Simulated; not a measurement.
## Run report: C$_{3}$H$_{4}$OS, single-point calculation

- system: C$_{3}$H$_{4}$OS
- method: B2PLYP/6-31G*, RKS

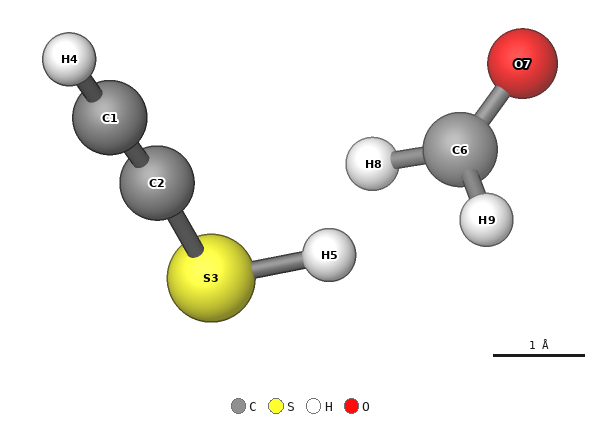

Fig. 1: The input geometry (ball-and-stick view, seen at a tilt; atoms are numbered from 1 in the order of the input). Bond lengths as drawn: C–C 1.20 Å, C–H 1.06 to 1.11 Å, C–O 1.20 Å, C–S 1.68 Å and H–S 1.35 Å.

### Input file
```yaml
crystal:
  periodic: [false, false, false]
  atoms:
    - symbol: C
      position_ang: [-1.206780, -0.327280, 0.010180]
    - symbol: C
      position_ang: [-0.009280, -0.208980, 0.034380]
    - symbol: S
      position_ang: [1.668920, -0.182880, 0.091680]
    - symbol: H
      position_ang: [-2.266780, -0.418680, -0.013520]
    - symbol: H
      position_ang: [1.813920, 1.137820, -0.122720]
    - symbol: C
      position_ang: [4.018280, 1.513420, -3.220550]
    - symbol: O
      position_ang: [3.847430, 2.205310, -4.180240]
    - symbol: H
      position_ang: [4.149300, 0.415600, -3.303010]
    - symbol: H
      position_ang: [4.055250, 1.930720, -2.193970]
basis:
  gaussian:
    orbitals: "6-31G*"
hamiltonian:
  xc: {name: B2PLYP}
correlation:
  frozen_orbitals: {C: 1, H: 0, O: 1, S: 5}
```

Hardware: 1 thread of Intel Xeon @ 2.70GHz, 189 GiB of memory available, shared host.

Command:
```bash
dft run job.yaml --threads 1 --pin off --max-ram 2610MiB --events-out events.jsonl --progress --plain --runs-dir runs
```

### What the program printed
```
Functional definition: B2PLYP
  name "B2PLYP"
  parameter a = 0.53
  parameter c = 0.27
  exchange = (1 - a)*b88_x + a*exact_x
  correlation = (1 - c)*lyp_c + c*(mp2_os + mp2_ss)
857 factors; integrals over basis functions are off by at most 8.6e-4 eV
mean field evaluation 1: about -16034.7022 eV, gradient 4.5e1 eV
mean field evaluation 2: about -16034.7639 eV, gradient 4.5e1 eV
mean field evaluation 4: about -16039.0573 eV, gradient 7.6e0 eV
mean field evaluation 8: about -16039.1896 eV, gradient 5.9e-1 eV
mean field evaluation 16: about -16039.1905 eV, gradient 1.7e-4 eV
mean field -16039.19051949 eV, -589.4293798376 hartree, gradient 2.2e-6 eV, S^2 0.000000; 0 other end points of the search recorded, 0 dependent functions left out
9 core orbitals not correlated: weight in the atoms' cores, before any rotation towards them, 1.000 or more for the frozen orbitals, at most 0.000 for the correlated occupied ones
reference -16039.19067690 eV, -589.4293856221 hartree; 14, 14 occupied and 64, 64 virtual orbitals, 857 factors
second order -22.75191150 eV of doubles, -0.00000000 eV of singles
Total energy: -16045.33369300 eV, -589.6551373001 hartree
```

### Results in brief

```json
{"quantity": "outcome", "value": "converged"}
{"quantity": "total energy", "value": "−589.655137 hartree"}
{"quantity": "SCF energy", "value": "−589.429386 hartree"}
{"quantity": "basis functions", "value": "87"}
{"quantity": "SCF solution under orbital rotations", "value": "stable"}
{"quantity": "wall time", "value": "2.9 s"}
{"quantity": "peak memory", "value": "0.15 GiB"}
```
